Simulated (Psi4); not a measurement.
# C3H9Si: single-point calculation

System: C3H9Si, multiplicity 2.
Method: B3LYP/def2-TZVP, UKS, dispersion D3(BJ) (Psi4 1.11).

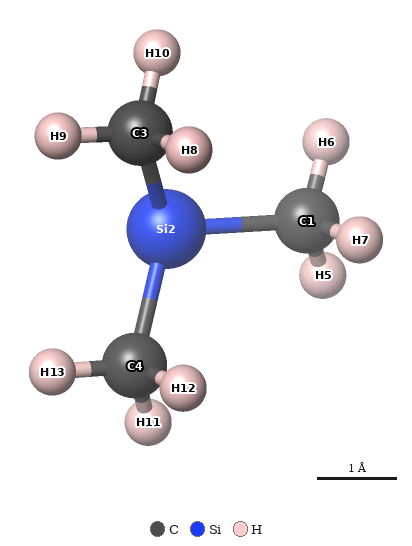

*The structure as given in the input (ball-and-stick view, seen at a tilt; atoms are numbered from 1 in the order of the input).*

Bond lengths as drawn: C–H 1.09 Å and C–Si 1.87 Å.

Summary:

| quantity | value |
| --- | --- |
| outcome | converged |
| total energy | −409.308687 hartree |
| dispersion energy | −0.017221 hartree |
| basis functions | 184 |
| ⟨S²⟩ | 0.751 |
| dipole moment | 0.62 D |
| hardware | 1 thread of Intel Xeon (Granite Rapids), 64 GiB of memory available, shared host |
| wall time | 28 s |
| peak memory | 0.92 GiB |

Input (calc.py):
```python
import psi4

psi4.set_memory(1600000000)
psi4.set_num_threads(1)
psi4.set_output_file('psi4.out', False)

molecule = psi4.geometry("""
0 2
C     -1.80808996     2.04581750    -1.96229161
Si    -0.64023921    -0.02759000     0.65932544
C      2.34212656     1.29276164     2.03674682
C     -0.09694295    -3.31968188    -0.52458797
H     -3.56799190     1.31751705    -2.76070090
H     -2.16543717     3.96596822    -1.29087192
H     -0.41876331     2.15674443    -3.48824545
H      3.83425431     1.38611411     0.61000359
H      3.02696331     0.11999761     3.59274731
H      2.04430572     3.20138503     2.76712596
H     -1.83076667    -4.12716186    -1.30353308
H      1.33584740    -3.33971298    -2.01388113
H      0.55161106    -4.56009811     0.99399594
units bohr
symmetry c1
""")

psi4.set_options(dict(basis='def2-TZVP', reference='uks'))

e = psi4.energy("b3lyp-d3bj2b")
print('E =', round(e, 9))
```

Launched with:
```bash
python calc.py
```

Log:
```
Psi4 1.11 release

   => Loading Basis Set <=

    Name: DEF2-TZVP
    Role: ORBITAL
    Keyword: BASIS

   => B3LYP-D3(BJ): Empirical Dispersion <=

        s6 =       1.000000
        s8 =       1.988900
        a1 =       0.398100
        a2 =       4.421100

         ---------------------------------------------------------
                                   SCF
                              UKS Reference
                        1 Threads,   1525 MiB Core
         ---------------------------------------------------------

  ==> Geometry <==

    Molecular point group: c1
    Full point group: C1

    Geometry (in Bohr), charge = 0, multiplicity = 2:

       Center              X                  Y                   Z               Mass
    ------------   -----------------  -----------------  -----------------  -----------------
         C           -1.673454137776     2.051613985054    -2.100945588708    12.000000000000
         SI          -0.505603387776    -0.021793514946     0.520671461292    27.976926534650
         C            2.476762382224     1.298558125054     1.898092841292    12.000000000000
         C            0.037692872224    -3.313885394946    -0.663241948708    12.000000000000
         H           -3.433356077776     1.323313535054    -2.899354878708     1.007825032230
         H           -2.030801347776     3.971764705054    -1.429525898708     1.007825032230
         H           -0.284127487776     2.162540915054    -3.626899428708     1.007825032230
         H            3.968890132224     1.391910595054     0.471349611292     1.007825032230
         H            3.161599132224     0.125794095054     3.454093331292     1.007825032230
         H            2.178941542224     3.207181515054     2.628471981292     1.007825032230
         H           -1.696130847776    -4.121365374946    -1.442187058708     1.007825032230
         H            1.470483222224    -3.333916494946    -2.152535108708     1.007825032230
         H            0.686246882224    -4.554301624946     0.855341961292     1.007825032230

  Running in c1 symmetry.

  Rotational constants: A =      0.18458  B =      0.18458  C =      0.10499 [cm^-1]
  Rotational constants: A =   5533.69964  B =   5533.68108  C =   3147.46440 [MHz]
  Nuclear repulsion =  165.420158887172192

  Charge       = 0
  Multiplicity = 2
  Electrons    = 41
  Nalpha       = 21
  Nbeta        = 20

  ==> Algorithm <==

  SCF Algorithm Type is DF.
  DIIS enabled.
  MOM disabled.
  Fractional occupation disabled.
  Guess Type is SAD.
  Energy threshold   = 1.00e-06
  Density threshold  = 1.00e-06
  Integral threshold = 1.00e-12

  ==> Primary Basis <==

  Basis Set: DEF2-TZVP
    Blend: DEF2-TZVP
    Number of shells: 82
    Number of basis functions: 184
    Number of Cartesian functions: 204
    Spherical Harmonics?: true
    Max angular momentum: 3

  ==> DFT Potential <==

   => LibXC <=

    Version 7.1.2

   => Composite Functional: B3LYP-D3BJ2B <=

    B3LYP-d3bj2b Hyb-GGA Exchange-Correlation Functional

    Deriv               =              1
    GGA                 =           TRUE
    Meta                =          FALSE

    Exchange Hybrid     =           TRUE
    MP2 Hybrid          =          FALSE

   => Exchange Functionals <=

    0.0800   Slater exchange
    0.7200         Becke 88

   => Exact (HF) Exchange <=

    0.2000               HF

   => Correlation Functionals <=

    0.1900   Vosko, Wilk & Nusair (VWN5_RPA)
    0.8100   Lee, Yang & Parr

   => LibXC Density Thresholds  <==

    XC_HYB_GGA_XC_B3LYP:  1.00E-15

   => Molecular Quadrature <=

    Radial Scheme          =       TREUTLER
    Pruning Scheme         =           NONE
    Nuclear Scheme         =       TREUTLER

    Blocking Scheme        =         OCTREE
    BS radius alpha        =              1
    Pruning alpha          =              1
    Radial Points          =             75
    Spherical Points       =            302
    Total Points           =         279077
    Total Blocks           =           2101
    Max Points             =            256
    Max Functions          =            181
    Weights Tolerance      =       1.00E-15

   => Loading Basis Set <=

    Name: (DEF2-TZVP AUX)
    Role: JKFIT
    Keyword: DF_BASIS_SCF

  ==> Integral Setup <==

  DFHelper Memory: AOs need 0.137 GiB; user supplied 0.137 GiB.
  SCF_SUBTYPE=INCORE selected. In-core MEM_DF algorithm will be used.
  Using in-core AOs.

  ==> MemDFJK: Density-Fitted J/K Matrices <==

    J tasked:                   Yes
    K tasked:                   Yes
    wK tasked:                   No
    Memory [MiB]:               139
    Algorithm:                 Core
    Schwarz Cutoff:           1E-12
    Mask sparsity (%):       1.8431
    Fitting Condition:        1E-10

   => Auxiliary Basis Set <=

  Basis Set: (DEF2-TZVP AUX)
    Blend: DEF2-UNIVERSAL-JKFIT
    Number of shells: 167
    Number of basis functions: 515
    Number of Cartesian functions: 602
    Spherical Harmonics?: true
    Max angular momentum: 4

  Cached 50.0% of DFT collocation blocks in 0.552 [GiB].

  Minimum eigenvalue in the overlap matrix is 6.2602321800E-04.
  Reciprocal condition number of the overlap matrix is 8.1403264846E-05.
    Using symmetric orthogonalization.

  ==> Pre-Iterations <==

  SCF Guess: Superposition of Atomic Densities via on-the-fly atomic UHF (no occupation information).

   -------------------------
    Irrep   Nso     Nmo
   -------------------------
     A        184     184
   -------------------------
    Total     184     184
   -------------------------

  ==> Iterations <==

                           Total Energy        Delta E     RMS |[F,P]|

   @DF-UKS iter SAD:  -408.47412211306079   -4.08474e+02   0.00000e+00
   @DF-UKS iter   1:  -408.54186123359500   -6.77391e-02   6.88874e-03 DIIS/ADIIS
   @DF-UKS iter   2:  -408.11452913393492    4.27332e-01   7.66226e-03 DIIS/ADIIS
   @DF-UKS iter   3:  -409.30148913930310   -1.18696e+00   5.95064e-04 DIIS/ADIIS
   @DF-UKS iter   4:  -409.30778911219653   -6.29997e-03   2.08103e-04 DIIS/ADIIS
   @DF-UKS iter   5:  -409.30866247290396   -8.73361e-04   4.17109e-05 DIIS
   @DF-UKS iter   6:  -409.30868640293789   -2.39300e-05   6.78427e-06 DIIS
   @DF-UKS iter   7:  -409.30868705257814   -6.49640e-07   2.32227e-06 DIIS
   @DF-UKS iter   8:  -409.30868717316827   -1.20590e-07   6.88577e-07 DIIS
  Energy and wave function converged.

  ==> Post-Iterations <==

   Electrons on quadrature grid:
      Nalpha   =   20.9999917457 ; deviation = -8.254e-06
      Nbeta    =   19.9999922006 ; deviation = -7.799e-06
      Ntotal   =   40.9999839463 ; deviation = -1.605e-05

   @Spin Contamination Metric:   1.437384017E-03
   @S^2 Expected:                7.500000000E-01
   @S^2 Observed:                7.514373840E-01
   @S   Expected:                5.000000000E-01
   @S   Observed:                5.000000000E-01

    Orbital Energies [Eh]
    ---------------------

    Alpha Occupied:

       1A    -66.091035     2A    -10.150287     3A    -10.150280
       4A    -10.150272     5A     -5.253066     6A     -3.615189
       7A     -3.609251     8A     -3.609250     9A     -0.718589
      10A     -0.683520    11A     -0.683509    12A     -0.461238
      13A     -0.421009    14A     -0.412741    15A     -0.412727
      16A     -0.397480    17A     -0.397470    18A     -0.386334
      19A     -0.309164    20A     -0.309145    21A     -0.181684

    Alpha Virtual:

      22A      0.028175    23A      0.047532    24A      0.047545
      25A      0.083038    26A      0.093693    27A      0.093695
      28A      0.114162    29A      0.114832    30A      0.114861
      31A      0.130437    32A      0.130474    33A      0.146975
      34A      0.182983    35A      0.186894    36A      0.186902
      37A      0.216942    38A      0.219104    39A      0.219110
      40A      0.247739    41A      0.287864    42A      0.287885
      43A      0.312809    44A      0.312820    45A      0.349824
      46A      0.349845    47A      0.353797    48A      0.370807
      49A      0.384668    50A      0.438697    51A      0.438699
      52A      0.456851    53A      0.456878    54A      0.458689
      55A      0.465212    56A      0.507151    57A      0.507184
      58A      0.510577    59A      0.541129    60A      0.594286
      61A      0.594314    62A      0.660572    63A      0.660595
      64A      0.727200    65A      0.749642    66A      0.749663
      67A      0.861038    68A      0.861055    69A      0.870209
      70A      0.893803    71A      0.893860    72A      0.919154
      73A      0.961741    74A      0.985853    75A      0.985875
      76A      1.005489    77A      1.058878    78A      1.058924
      79A      1.090214    80A      1.094626    81A      1.094712
      82A      1.182235    83A      1.182241    84A      1.215328
      85A      1.343301    86A      1.343348    87A      1.379673
      88A      1.398473    89A      1.412819    90A      1.412834
      91A      1.455346    92A      1.504431    93A      1.504438
      94A      1.531178    95A      1.535394    96A      1.539762
      97A      1.539783    98A      1.556381    99A      1.556387
     100A      1.596235   101A      1.612045   102A      1.612070
     103A      1.615038   104A      1.676259   105A      1.676267
     106A      1.845809   107A      1.845827   108A      1.881224
     109A      1.958832   110A      1.990029   111A      1.990066
     112A      2.031596   113A      2.044185   114A      2.044189
     115A      2.091475   116A      2.161819   117A      2.161871
     118A      2.202264   119A      2.208087   120A      2.208128
     121A      2.294577   122A      2.359115   123A      2.374897
     124A      2.374922   125A      2.377165   126A      2.382737
     127A      2.382751   128A      2.521848   129A      2.521850
     130A      2.570134   131A      2.572636   132A      2.585466
     133A      2.585489   134A      2.612094   135A      2.612124
     136A      2.625125   137A      2.625167   138A      2.766538
     139A      2.856000   140A      2.856013   141A      2.891316
     142A      3.072626   143A      3.095232   144A      3.095279
     145A      3.158724   146A      3.158767   147A      3.189644
     148A      3.235136   149A      3.249415   150A      3.249437
     151A      3.252406   152A      3.288785   153A      3.288817
     154A      3.341092   155A      3.357060   156A      3.357097
     157A      3.413288   158A      3.442795   159A      3.442843
     160A      3.507641   161A      3.530499   162A      3.562342
     163A      3.562349   164A      3.585923   165A      3.585958
     166A      3.650159   167A      3.650198   168A      3.666991
     169A      4.221278   170A      4.237180   171A      4.237223
     172A      4.242529   173A      4.272508   174A      4.272548
     175A      4.355546   176A      4.381133   177A      4.381203
     178A      6.158961   179A      6.555819   180A      6.555879
     181A     11.561157   182A     22.204719   183A     22.220468
     184A     22.220517

    Beta Occupied:

       1A    -66.087562     2A    -10.149574     3A    -10.149567
       4A    -10.149559     5A     -5.249143     6A     -3.606873
       7A     -3.606871     8A     -3.605029     9A     -0.714181
      10A     -0.681334    11A     -0.681323    12A     -0.446325
      13A     -0.414847    14A     -0.411658    15A     -0.411644
      16A     -0.394048    17A     -0.394038    18A     -0.385674
      19A     -0.304293    20A     -0.304273

    Beta Virtual:

      21A     -0.068051    22A      0.029747    23A      0.053989
      24A      0.054002    25A      0.085532    26A      0.093968
      27A      0.093972    28A      0.122899    29A      0.125020
      30A      0.125054    31A      0.134542    32A      0.134578
      33A      0.146707    34A      0.186833    35A      0.186843
      36A      0.199396    37A      0.220205    38A      0.220212
      39A      0.230959    40A      0.252667    41A      0.288930
      42A      0.288952    43A      0.321789    44A      0.321802
      45A      0.354343    46A      0.361759    47A      0.361777
      48A      0.379489    49A      0.398884    50A      0.439379
      51A      0.439382    52A      0.459233    53A      0.459259
      54A      0.461060    55A      0.465580    56A      0.511827
      57A      0.511857    58A      0.521210    59A      0.548297
      60A      0.599876    61A      0.599897    62A      0.662546
      63A      0.662568    64A      0.726810    65A      0.760192
      66A      0.760213    67A      0.865436    68A      0.865453
      69A      0.883038    70A      0.898478    71A      0.898529
      72A      0.926881    73A      0.972781    74A      0.987801
      75A      0.987823    76A      1.006163    77A      1.069560
      78A      1.069607    79A      1.101036    80A      1.108789
      81A      1.108868    82A      1.189160    83A      1.189167
      84A      1.245095    85A      1.363198    86A      1.363251
      87A      1.392250    88A      1.401076    89A      1.420957
      90A      1.420968    91A      1.463665    92A      1.505290
      93A      1.505297    94A      1.536631    95A      1.540707
      96A      1.541182    97A      1.541202    98A      1.559143
      99A      1.559153   100A      1.600174   101A      1.614778
     102A      1.614800   103A      1.616130   104A      1.684990
     105A      1.684997   106A      1.848711   107A      1.848732
     108A      1.886623   109A      1.960712   110A      1.992538
     111A      1.992575   112A      2.032980   113A      2.045617
     114A      2.045622   115A      2.097178   116A      2.164718
     117A      2.164773   118A      2.204087   119A      2.211089
     120A      2.211135   121A      2.298273   122A      2.360109
     123A      2.376390   124A      2.376411   125A      2.379325
     126A      2.385019   127A      2.385030   128A      2.527806
     129A      2.527818   130A      2.571447   131A      2.574901
     132A      2.588174   133A      2.588199   134A      2.614713
     135A      2.614747   136A      2.627398   137A      2.627434
     138A      2.769158   139A      2.858023   140A      2.858036
     141A      2.893792   142A      3.074277   143A      3.096873
     144A      3.096918   145A      3.160911   146A      3.160953
     147A      3.192875   148A      3.236835   149A      3.250989
     150A      3.251010   151A      3.254634   152A      3.291580
     153A      3.291613   154A      3.342429   155A      3.358949
     156A      3.358987   157A      3.417129   158A      3.445140
     159A      3.445189   160A      3.509827   161A      3.532458
     162A      3.563809   163A      3.563814   164A      3.587785
     165A      3.587823   166A      3.652654   167A      3.652692
     168A      3.668681   169A      4.223921   170A      4.239454
     171A      4.239498   172A      4.243215   173A      4.273435
     174A      4.273477   175A      4.357157   176A      4.382632
     177A      4.382702   178A      6.180247   179A      6.560768
     180A      6.560829   181A     11.568720   182A     22.205569
     183A     22.221307   184A     22.221357

    Final Occupation by Irrep:
              A
    DOCC [    20 ]
    SOCC [     1 ]
    NA   [    21 ]
    NB   [    20 ]

  @DF-UKS Final Energy:  -409.30868717316827

   => Energetics <=

    Nuclear Repulsion Energy =            165.4201588871721924
    One-Electron Energy =                -889.3873294541217547
    Two-Electron Energy =                 347.4908166929401432
    DFT Exchange-Correlation Energy =     -32.8151121407754616
    Empirical Dispersion Energy =          -0.0172211583834011
    VV10 Nonlocal Energy =                  0.0000000000000000
    Total Energy =                       -409.3086871731682663

  UHF NO Occupations:
  HONO-2 :   19  A 1.9999204
  HONO-1 :   20  A 1.9995039
  HONO-0 :   21  A 1.0000000
  LUNO+0 :   22  A 0.0004961
  LUNO+1 :   23  A 0.0000796
  LUNO+2 :   24  A 0.0000796
  LUNO+3 :   25  A 0.0000310

Computation Completed

Properties will be evaluated at   0.000000,   0.000000,   0.000000 [a0]

Properties computed using the SCF density matrix

 Multipole Moments:

 ------------------------------------------------------------------------------------
     Multipole            Electronic (a.u.)      Nuclear  (a.u.)        Total (a.u.)
 ------------------------------------------------------------------------------------

 L = 1.  Multiply by 2.5417464519 to convert [e a0] to [Debye]
 Dipole X            :         -1.8196298            1.9893044            0.1696746
 Dipole Y            :         -0.0784364            0.0855329            0.0070965
 Dipole Z            :          1.8737815           -2.0484132           -0.1746317
 Magnitude           :                                                    0.2435900

 ------------------------------------------------------------------------------------

	total time  =         26 seconds =       0.43 minutes
```

Standard output:
```
E = -409.308687173
```
